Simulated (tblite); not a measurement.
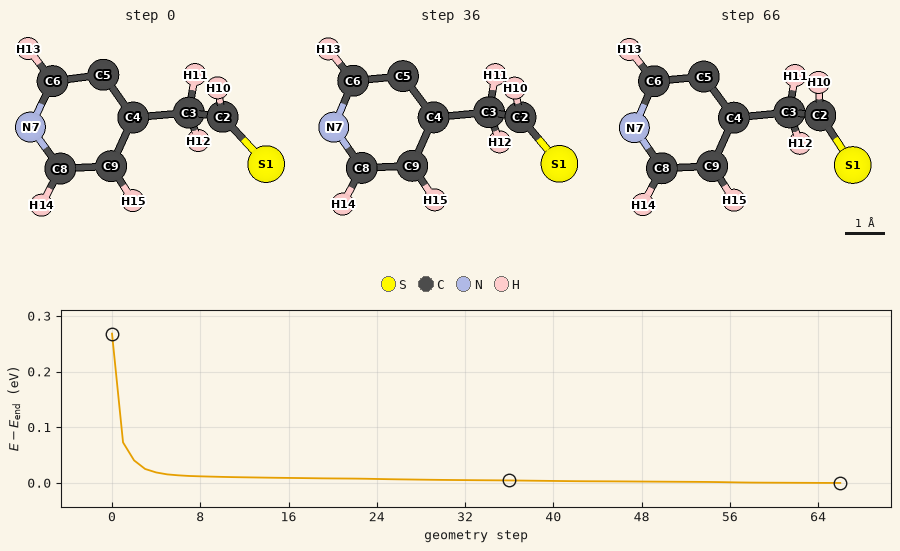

Frames of a relaxation of C$_{7}$H$_{6}$NS (multiplicity 2), marked on the history of the run. Style: ball-and-stick. Shown face on.

Method: GFN2-xTB geometry optimisation, gas phase (tblite 0.8.0). 

Q: What happens along the run?

A: The energy falls by 0.268 eV in 66 geometry steps. S1 moves most after the best rigid fit: 0.44 Å. By element the largest moves are S 0.44 Å, H 0.21 Å, N 0.11 Å, C 0.10 Å. Near-neighbour distances that change, for instance: S1–C2 1.693 → 1.615 Å, N7–C8 1.355 → 1.315 Å, C6–N7 1.347 → 1.327 Å, C2–H10 1.103 → 1.086 Å. Bond angles that change, for instance: C5–C6–N7 123.6° → 118.7°, C2–C3–C4 111.5° → 107.0°, C6–N7–C8 116.7° → 120.6°. From step 0 to 36: S1 moves most (0.21 Å), energy −0.264 eV. From step 36 to 66: S1 moves most (0.24 Å), energy −0.005 eV.

```
step  E − E(0), eV
   0        0.0000
   1       -0.1954
   2       -0.2277
   3       -0.2431
   4       -0.2493
   5       -0.2528
   6       -0.2545
   7       -0.2557
   8       -0.2563
   9       -0.2568
  10       -0.2573
  13       -0.2584
  16       -0.2592
  19       -0.2599
  22       -0.2604
  25       -0.2614
  28       -0.2623
  31       -0.2629
  34       -0.2634
  37       -0.2639
  39       -0.2644
  42       -0.2650
  45       -0.2653
  48       -0.2657
  51       -0.2660
  54       -0.2664
  57       -0.2673
  60       -0.2678
  63       -0.2680
  66       -0.2682
```

The GFN2-xTB geometry optimisation behind this (15 atoms in its input) took 0.47 s of wall time on one thread of Arm Neoverse V1, with a peak memory of 0.18 GiB. The host was shared, so the time is rough.
